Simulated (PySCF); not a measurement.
# CH4ClGa: NMR shifts at several levels of theory, part 2 of 2

PySCF 2.14.0. Atoms count from 0. The steps go on from the part before.

## (7) Nuclear shieldings: BHandHLYP/pcSseg-2

Job settings and geometry (Å):

```
{"job": {"kind": "nmr", "xc": "BHandHLYP", "basis": "pcSseg-2", "pop": false}, "charge": 0, "multiplicity": 1}
C     -0.914516    -0.258300     0.054881
Ga     0.881430     0.486904    -0.104018
Cl     2.467633    -0.985320    -0.093975
H     -1.672002     0.383602    -0.416567
H     -1.165499    -0.358430     1.123472
H     -0.944335    -1.261717    -0.393443
H      1.383903     1.960655    -0.221664
```

Level: GIAO BHandHLYP/pcSseg-2 NMR shielding, non-relativistic, gas phase.

The program printed:

```text
coarse grid: 28800 points
cycle   1  E = -2425.5667896465  dE = -5.636e-01  |g| = 9.354e-01  |ddm| = 1.742e+00
cycle   2  E = -2425.5506642051  dE =  1.613e-02  |g| = 1.082e+00  |ddm| = 7.232e-01
cycle   3  E = -2425.6407598566  dE = -9.010e-02  |g| = 6.870e-02  |ddm| = 3.553e-01
cycle   4  E = -2425.6410285419  dE = -2.687e-04  |g| = 2.776e-02  |ddm| = 4.456e-02
cycle   5  E = -2425.6412023225  dE = -1.738e-04  |g| = 2.254e-03  |ddm| = 2.085e-02
cycle   6  E = -2425.6412041721  dE = -1.850e-06  |g| = 1.212e-03  |ddm| = 4.099e-03
final grid: 57736 points
cycle   7  E = -2425.6411877701  dE = -1.160e-07  |g| = 1.196e-03  |ddm| = 1.934e-03
cycle   8  E = -2425.6411877913  dE = -2.113e-08  |g| = 1.227e-03  |ddm| = 1.597e-03
cycle   9  E = -2425.6411880814  dE = -2.901e-07  |g| = 1.194e-04  |ddm| = 7.357e-04
cycle  10  E = -2425.6411880826  dE = -1.179e-09  |g| = 1.340e-05  |ddm| = 4.512e-05
cycle  11  E = -2425.6411880826  dE = -5.184e-11  |g| = 6.972e-06  |ddm| = 1.747e-05
converged SCF energy = -2425.6411880826

GIAO shielding tensors (ppm)
atom      isotropic    diamagn.    paramagn.     s11        s22        s33       span
  0 C      183.952     238.913     -54.961    172.641    182.645    196.569     23.928
  1 Ga    1258.096    2638.408   -1380.312   1007.753   1264.640   1501.895    494.141
  2 Cl     859.380    1149.001    -289.621    606.833    932.735   1038.572    431.739
  3 H       31.030      28.652       2.378     26.368     27.763     38.960     12.592
  4 H       31.263      28.571       2.692     26.990     28.259     38.541     11.551
  5 H       30.966      28.734       2.232     25.876     29.394     37.627     11.752
  6 H       25.518      27.597      -2.079     19.550     20.233     36.773     17.224
```

Wall time 12 s (1 thread of Arm Neoverse V2, shared host); peak memory 0.86 GiB.

In short: δ C0 0.3, Ga1 487, Cl2 76, H6 5.93, H3 0.36 ppm (means over like atoms).

## (8) Nuclear shieldings: CAM-B3LYP/pcSseg-2

Same as in step 7 but for these lines:

```diff
@@ -1,2 +1,2 @@
-{"job": {"kind": "nmr", "xc": "BHandHLYP", "basis": "pcSseg-2", "pop": false}, "charge": 0, "multiplicity": 1}
+{"job": {"kind": "nmr", "xc": "CAM-B3LYP", "basis": "pcSseg-2", "pop": false}, "charge": 0, "multiplicity": 1}
 C     -0.914516    -0.258300     0.054881
```

Level: GIAO CAM-B3LYP/pcSseg-2 NMR shielding, non-relativistic, gas phase.

The program printed:

```text
coarse grid: 28800 points
cycle   1  E = -2425.7145542125  dE = -5.451e-01  |g| = 1.158e+00  |ddm| = 1.751e+00
cycle   2  E = -2425.6580324951  dE =  5.652e-02  |g| = 1.487e+00  |ddm| = 8.428e-01
cycle   3  E = -2425.8149888842  dE = -1.570e-01  |g| = 8.638e-02  |ddm| = 4.440e-01
cycle   4  E = -2425.8154030277  dE = -4.141e-04  |g| = 3.587e-02  |ddm| = 5.697e-02
cycle   5  E = -2425.8156853909  dE = -2.824e-04  |g| = 2.726e-03  |ddm| = 2.496e-02
cycle   6  E = -2425.8156882154  dE = -2.824e-06  |g| = 1.756e-03  |ddm| = 5.341e-03
final grid: 57736 points
cycle   7  E = -2425.8156550223  dE = -1.613e-07  |g| = 1.886e-03  |ddm| = 2.705e-03
cycle   8  E = -2425.8156549626  dE =  5.970e-08  |g| = 2.140e-03  |ddm| = 2.437e-03
cycle   9  E = -2425.8156557385  dE = -7.759e-07  |g| = 2.592e-04  |ddm| = 1.146e-03
cycle  10  E = -2425.8156557439  dE = -5.395e-09  |g| = 2.078e-05  |ddm| = 9.098e-05
cycle  11  E = -2425.8156557441  dE = -1.519e-10  |g| = 1.282e-05  |ddm| = 3.398e-05
converged SCF energy = -2425.8156557441

GIAO shielding tensors (ppm)
atom      isotropic    diamagn.    paramagn.     s11        s22        s33       span
  0 C      180.761     238.820     -58.059    167.226    179.527    195.529     28.303
  1 Ga    1156.728    2638.445   -1481.717    878.730   1196.969   1394.484    515.754
  2 Cl     822.135    1148.895    -326.760    543.593    903.290   1019.523    475.930
  3 H       30.834      28.747       2.087     26.272     27.675     38.556     12.285
  4 H       31.101      28.617       2.484     26.909     28.158     38.235     11.327
  5 H       30.787      28.805       1.981     25.806     29.286     37.268     11.462
  6 H       25.103      27.295      -2.192     19.250     19.778     36.280     17.030
```

It took 16 s on 1 thread of Arm Neoverse V2, shared host; peak memory 0.95 GiB.

This run: δ C0 1.8, Ga1 549, Cl2 112, H6 6.23, H3 0.43 ppm (means over like atoms).

## (9) Nuclear shieldings: wB97X-D/pcSseg-2

Same as in step 8 but for these lines:

```diff
@@ -1,2 +1,2 @@
-{"job": {"kind": "nmr", "xc": "CAM-B3LYP", "basis": "pcSseg-2", "pop": false}, "charge": 0, "multiplicity": 1}
+{"job": {"kind": "nmr", "xc": "wB97X-D", "basis": "pcSseg-2", "pop": false}, "charge": 0, "multiplicity": 1}
 C     -0.914516    -0.258300     0.054881
```

Method: GIAO wB97X-D/pcSseg-2 NMR shielding, non-relativistic, gas phase.

The program printed:

```text
coarse grid: 28800 points
cycle   1  E = -2425.6611255568  dE = -5.637e-01  |g| = 1.091e+00  |ddm| = 1.742e+00
cycle   2  E = -2425.6325254701  dE =  2.860e-02  |g| = 1.331e+00  |ddm| = 7.836e-01
cycle   3  E = -2425.7534872572  dE = -1.210e-01  |g| = 9.169e-02  |ddm| = 3.831e-01
cycle   4  E = -2425.7541393258  dE = -6.521e-04  |g| = 3.298e-02  |ddm| = 6.366e-02
cycle   5  E = -2425.7543647818  dE = -2.255e-04  |g| = 3.244e-03  |ddm| = 2.395e-02
cycle   6  E = -2425.7543715745  dE = -6.793e-06  |g| = 1.409e-03  |ddm| = 7.863e-03
final grid: 57736 points
cycle   7  E = -2425.7542455367  dE = -2.031e-06  |g| = 8.567e-04  |ddm| = 3.078e-03
cycle   8  E = -2425.7542456145  dE = -7.786e-08  |g| = 6.913e-04  |ddm| = 1.002e-03
cycle   9  E = -2425.7542457295  dE = -1.149e-07  |g| = 8.998e-05  |ddm| = 4.198e-04
cycle  10  E = -2425.7542457314  dE = -1.890e-09  |g| = 5.191e-05  |ddm| = 9.251e-05
cycle  11  E = -2425.7542457317  dE = -3.770e-10  |g| = 1.889e-05  |ddm| = 3.918e-05
converged SCF energy = -2425.7542457317

GIAO shielding tensors (ppm)
atom      isotropic    diamagn.    paramagn.     s11        s22        s33       span
  0 C      182.550     240.930     -58.380    169.429    181.823    196.397     26.968
  1 Ga    1172.485    2639.181   -1466.697    899.751   1210.400   1407.303    507.553
  2 Cl     831.373    1148.842    -317.469    560.321    910.583   1023.216    462.895
  3 H       30.871      28.577       2.294     26.271     27.685     38.656     12.385
  4 H       31.136      28.513       2.623     26.886     28.147     38.375     11.489
  5 H       30.815      28.708       2.107     25.782     29.283     37.380     11.598
  6 H       25.152      27.499      -2.346     19.305     19.817     36.335     17.030
```

Run time: 15 s. Hardware: 1 thread of Arm Neoverse V2, shared host; peak memory 0.89 GiB.

In short: δ C0 1.9, Ga1 539, Cl2 104, H6 6.20, H3 0.42 ppm (means over like atoms).

## (10) Nuclear shieldings: LC-wPBE/pcSseg-2

Same as in step 9 but for these lines:

```diff
@@ -1,2 +1,2 @@
-{"job": {"kind": "nmr", "xc": "wB97X-D", "basis": "pcSseg-2", "pop": false}, "charge": 0, "multiplicity": 1}
+{"job": {"kind": "nmr", "xc": "LC-wPBE", "basis": "pcSseg-2", "pop": false}, "charge": 0, "multiplicity": 1}
 C     -0.914516    -0.258300     0.054881
```

Level: GIAO LC-wPBE/pcSseg-2 NMR shielding, non-relativistic, gas phase.

The program printed:

```text
coarse grid: 28800 points
cycle   1  E = -2425.2080359278  dE = -5.703e-01  |g| = 1.201e+00  |ddm| = 1.740e+00
cycle   2  E = -2425.1816731892  dE =  2.636e-02  |g| = 1.450e+00  |ddm| = 7.712e-01
cycle   3  E = -2425.3089352914  dE = -1.273e-01  |g| = 9.324e-02  |ddm| = 3.671e-01
cycle   4  E = -2425.3098177744  dE = -8.825e-04  |g| = 2.914e-02  |ddm| = 6.646e-02
cycle   5  E = -2425.3099868032  dE = -1.690e-04  |g| = 4.767e-03  |ddm| = 2.307e-02
cycle   6  E = -2425.3100020085  dE = -1.521e-05  |g| = 1.132e-03  |ddm| = 1.094e-02
cycle   7  E = -2425.3100026350  dE = -6.265e-07  |g| = 3.987e-04  |ddm| = 1.996e-03
final grid: 57736 points
cycle   8  E = -2425.3098991111  dE = -1.469e-07  |g| = 4.609e-04  |ddm| = 1.151e-03
cycle   9  E = -2425.3098991498  dE = -3.876e-08  |g| = 3.639e-04  |ddm| = 4.373e-04
cycle  10  E = -2425.3098991782  dE = -2.839e-08  |g| = 5.760e-05  |ddm| = 1.950e-04
cycle  11  E = -2425.3098991787  dE = -4.734e-10  |g| = 2.506e-05  |ddm| = 3.390e-05
converged SCF energy = -2425.3098991787

GIAO shielding tensors (ppm)
atom      isotropic    diamagn.    paramagn.     s11        s22        s33       span
  0 C      188.439     238.337     -49.898    176.585    188.464    200.268     23.683
  1 Ga    1182.548    2638.916   -1456.368    908.802   1207.937   1430.906    522.104
  2 Cl     874.169    1148.566    -274.397    627.108    942.310   1053.089    425.981
  3 H       30.896      28.368       2.527     26.064     27.575     39.048     12.984
  4 H       31.155      28.244       2.911     26.681     28.011     38.773     12.091
  5 H       30.830      28.435       2.394     25.538     29.187     37.764     12.226
  6 H       25.355      27.502      -2.147     19.448     20.032     36.586     17.138
```

It took 20 s on 1 thread of Arm Neoverse V2, shared host; peak memory 0.88 GiB.

In short: δ C0 -0.1, Ga1 528, Cl2 71, H6 5.96, H3 0.36 ppm (means over like atoms).

## (11) Shielding tensors: PBE0/6-31G

Same as in step 10 but for these lines:

```diff
@@ -1,2 +1,2 @@
-{"job": {"kind": "nmr", "xc": "LC-wPBE", "basis": "pcSseg-2", "pop": false}, "charge": 0, "multiplicity": 1}
+{"job": {"kind": "nmr", "xc": "PBE0", "basis": "6-31G", "pop": true}, "charge": 0, "multiplicity": 1}
 C     -0.914516    -0.258300     0.054881
```

Method: GIAO PBE0/6-31G NMR shielding, non-relativistic, gas phase.

The program printed:

```text
coarse grid: 28800 points
cycle   1  E = -2424.7290217824  dE = -4.712e-01  |g| = 3.898e-01  |ddm| = 2.363e+00
cycle   2  E = -2424.7143337809  dE =  1.469e-02  |g| = 4.639e-01  |ddm| = 1.137e+00
cycle   3  E = -2424.7789852643  dE = -6.465e-02  |g| = 2.727e-02  |ddm| = 5.935e-01
cycle   4  E = -2424.7790723711  dE = -8.711e-05  |g| = 9.478e-03  |ddm| = 2.254e-02
cycle   5  E = -2424.7790815063  dE = -9.135e-06  |g| = 1.909e-03  |ddm| = 8.000e-03
final grid: 57736 points
cycle   6  E = -2424.7790524940  dE = -2.640e-07  |g| = 2.024e-03  |ddm| = 4.795e-03
cycle   7  E = -2424.7790522451  dE =  2.489e-07  |g| = 2.359e-03  |ddm| = 3.881e-03
cycle   8  E = -2424.7790533091  dE = -1.064e-06  |g| = 1.410e-04  |ddm| = 1.946e-03
cycle   9  E = -2424.7790533144  dE = -5.362e-09  |g| = 3.429e-05  |ddm| = 1.930e-04
cycle  10  E = -2424.7790533148  dE = -3.083e-10  |g| = 1.408e-06  |ddm| = 4.077e-05
converged SCF energy = -2424.7790533148

GIAO shielding tensors (ppm)
atom      isotropic    diamagn.    paramagn.     s11        s22        s33       span
  0 C      193.722     249.278     -55.556    177.540    193.631    209.996     32.456
  1 Ga    1595.046    2632.793   -1037.747   1380.772   1609.840   1794.525    413.752
  2 Cl     829.913    1148.164    -318.251    535.298    885.690   1068.751    533.453
  3 H       32.013      29.213       2.800     27.111     28.894     40.035     12.924
  4 H       32.398      29.106       3.293     27.651     29.346     40.198     12.547
  5 H       32.004      29.083       2.921     26.571     30.289     39.152     12.581
  6 H       25.462      27.945      -2.483     19.227     20.328     36.832     17.606
```

Run time: 3.4 s. Hardware: 1 thread of Arm Neoverse V2, shared host; peak memory 0.49 GiB.

This run: δ C0 5.8, Ga1 447, Cl2 101, H6 7.15, H3 0.47 ppm (means over like atoms).

## (12) Run by run: NMR shifts

Shifts (ppm), means over like atoms, with basis size and wall time:

```
               run    C0    H6    H3  Ga1  Cl2  functions   time
     PBE0/pcSseg-2   1.7  6.26  0.40  522  113        198   11 s
 mPW1PW91/pcSseg-2   2.0  6.25  0.41  520  110        198   11 s
     WP04/pcSseg-2   2.8  5.57  0.43  438   68        198   12 s
    B97-2/pcSseg-2   1.9  6.19  0.41  506  104        198   12 s
BHandHLYP/pcSseg-2   0.3  5.93  0.36  487   76        198   12 s
CAM-B3LYP/pcSseg-2   1.8  6.23  0.43  549  112        198   16 s
  wB97X-D/pcSseg-2   1.9  6.20  0.42  539  104        198   15 s
  LC-wPBE/pcSseg-2  -0.1  5.96  0.36  528   71        198   20 s
        PBE0/6-31G   5.8  7.15  0.47  447  101         57  3.4 s
```

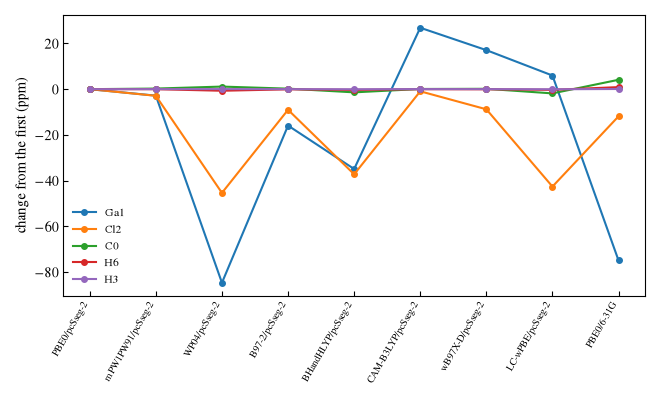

How the tabulated atoms move from run to run.

## (13) What came out

This closing draws on all 2 parts.

```
                                                              quantity                  value
                                                           point group                     C1
                                  rotational constants (main isotopes)  13.35, 3.22, 2.64 GHz
                                ¹³C shifts against TMS (PBE0/pcSseg-2)                1.7 ppm
¹H shifts against TMS (PBE0/pcSseg-2, means over atoms taken as alike)         6.26, 0.40 ppm
                             ⁷¹Ga shifts against GaH4- (PBE0/pcSseg-2)                522 ppm
                               ³⁵Cl shifts against HCl (PBE0/pcSseg-2)                113 ppm
                                             range of the shift of Ga1         438 to 549 ppm
```

What this shows: Single values in the summary come from the first run of each kind that ended normally (PBE0/pcSseg-2), which need not be the best level. The optimisation took 5 steps and gained 0.121 eV; among the close pairs (by a distance rule), Ga1–Cl2 changed most, from 2.075 to 2.164 Å. Across the 9 runs the shift of Ga1 moves most, between 438 (WP04/pcSseg-2) and 549 ppm (CAM-B3LYP/pcSseg-2). Part of that comes from the computed reference. Spin-orbit coupling is left out, which matters for shieldings and couplings at and beside the heavy atoms.
